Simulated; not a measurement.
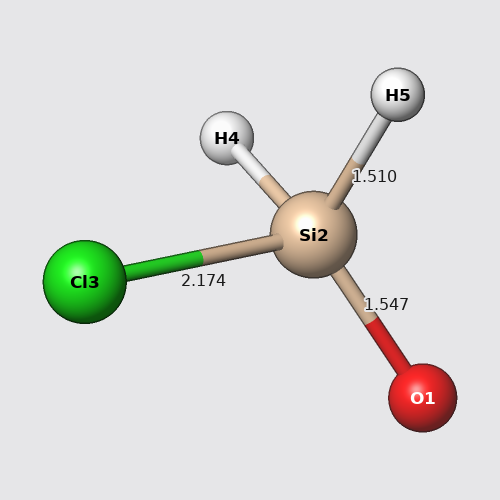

The numbers beside the sticks are distances in Å. Sticks don't show bond order. State: charge −1, singlet. The computed structure is the end point of a PBE0-D4/def2-TZVPD optimisation. No frequency run is at hand to confirm it as a minimum.

**Assign a bond order to each marked bond.**

O1–Si2 single; Si2–Cl3 single; Si2–H5 single. This is one Lewis structure.

**Write the SMILES.**

[O-][SiH2]Cl

The PBE0-D4/def2-TZVPD relaxation behind this (5 atoms in its input) needed 18 s of wall time on 2 threads of Arm Neoverse V1. The host was shared with other jobs. The program was a development build.
